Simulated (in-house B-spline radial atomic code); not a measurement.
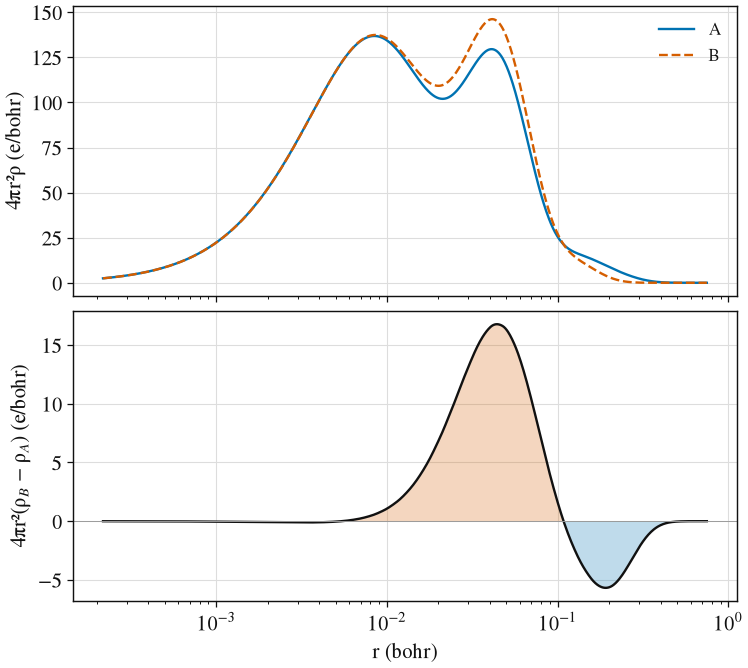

The uranium ion U⁸¹⁺ was computed in two configurations: [He] 2s2 2p5 3s1 4f1 (2p1/2: 2, 2p3/2: 3, 4f5/2: 1); [Ne] 3s1. The calculation used an in-house B-spline radial code at this level: Dirac-Hartree-Fock, average of configuration, Fermi nucleus, basis-set limit.

The plot shows both radial densities and the radial density of run B less that of run A; on the logarithmic r axis, areas aren't charges.

Question: Assign A and B and describe the change of the density.

Answer: A is [He] 2s2 2p5 3s1 4f1 (2p1/2: 2, 2p3/2: 3, 4f5/2: 1); B is [Ne] 3s1. B holds 0.91 electrons more than A where the difference is positive (most at r = 0.044 bohr) and 0.91 electrons fewer where it is negative (most at r = 0.19 bohr), with no net change. The energy of B less that of A is −19.27 keV.

Run times: of two timed runs behind this, the shorter took 0.22 s of wall time and the longer 0.31 s, on one thread (processor not recorded).
